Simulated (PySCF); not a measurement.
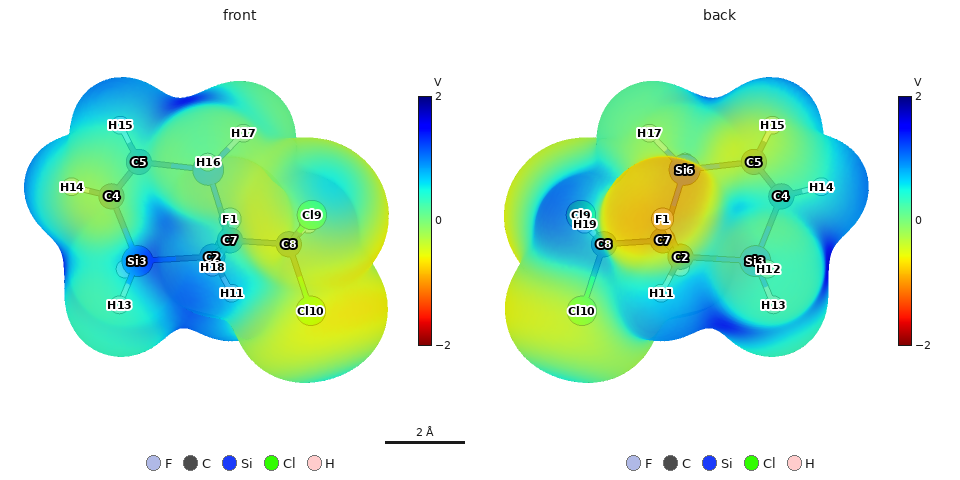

*C$_{5}$H$_{9}$Cl$_{2}$FSi$_{2}$. The electrostatic potential painted on the density surface at 0.002 e/bohr³, seen from the front and from behind; red is negative and blue positive.*

Geometry: GFN2-xTB.

Level of theory: PBE0/pcSseg-1, SCF density, gas phase, non-relativistic in PySCF 2.14.0.

The calculation's input:

```
{"job": {"kind": "nmr", "xc": "PBE0", "basis": "pcSseg-1"}, "charge": 0, "multiplicity": 1}
F      0.085123    -1.442194     1.315813
C      0.015221    -1.268806    -0.070379
Si     1.800731    -0.980184    -0.715857
C      2.333718     0.677818    -0.007529
C      1.503450     1.581069     0.515081
Si    -0.373661     1.456054     0.630135
C     -0.921076    -0.103681    -0.349080
C     -2.331303    -0.476167     0.035106
Cl    -3.396648     0.940788    -0.003768
Cl    -3.015006    -1.720860    -1.052998
H     -0.410165    -2.206317    -0.448508
H      2.646189    -2.063467    -0.211401
H      1.745088    -0.959872    -2.181928
H      3.398213     0.890508    -0.018423
H      1.921402     2.497377     0.918840
H     -0.940229     2.645102    -0.011757
H     -0.798777     1.321524     2.024164
H     -0.891378     0.105560    -1.420776
H     -2.380695    -0.885000     1.045804
```

Command:

```sh
OMP_NUM_THREADS=1 python probes_run.py task.json out
```

Which sites attract a positive test charge, and which a negative one?

A positive charge is drawn to the negative regions and a negative charge to the positive ones. The most negative region (about −0.9 V) lies over F1, the most positive (about +1.5 V) over Si3 and Si6. Cl9 shows a σ-hole: about +0.5 V at the tip opposite its bond, against about −0.3 V on its flanks. Cl10 shows a σ-hole: about +0.4 V at the tip opposite its bond, against about −0.2 V on its flanks.

What dipole moment does the calculation give?

Its dipole moment is 2.37 D.

Time and hardware: the PBE0/pcSseg-1 NMR shielding run behind this (19 atoms in its input) took 85 s on one thread of Arm Neoverse V1, with a peak memory of 1.1 GiB. The host was shared, so the time is rough.
